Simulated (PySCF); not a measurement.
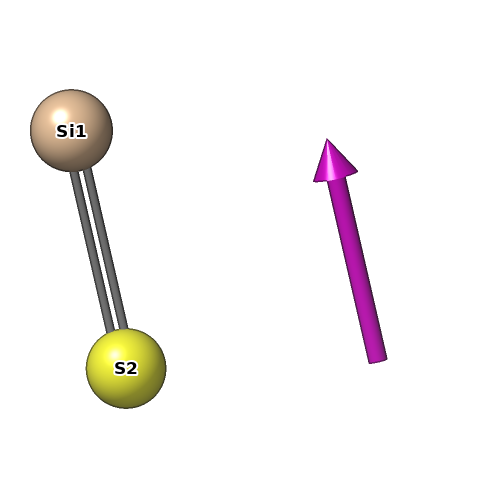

The arrow beside the molecule shows the direction of the dipole moment, from the negative to the positive end (its length means nothing). The computed structure is the end point of a GFN2-xTB optimisation. No frequency run is at hand to confirm it as a minimum. Method: B3LYP/pcJ-1, gas phase (PySCF 2.14.0).

Question: How large is the dipole moment?

Answer: 2.19 D; it points from the side of S2 to the side of Si1 (the outermost atoms at the two ends).

The geometry is semi-empirical. Around Si such bond lengths and angles can be off by a tenth of an ångström or more and by several degrees, and values that hang on the shape move with them.

Run time: the B3LYP/pcJ-1 indirect spin-spin coupling run behind this (2 atoms in its input) took 1.8 s of wall time on one thread (processor not recorded).
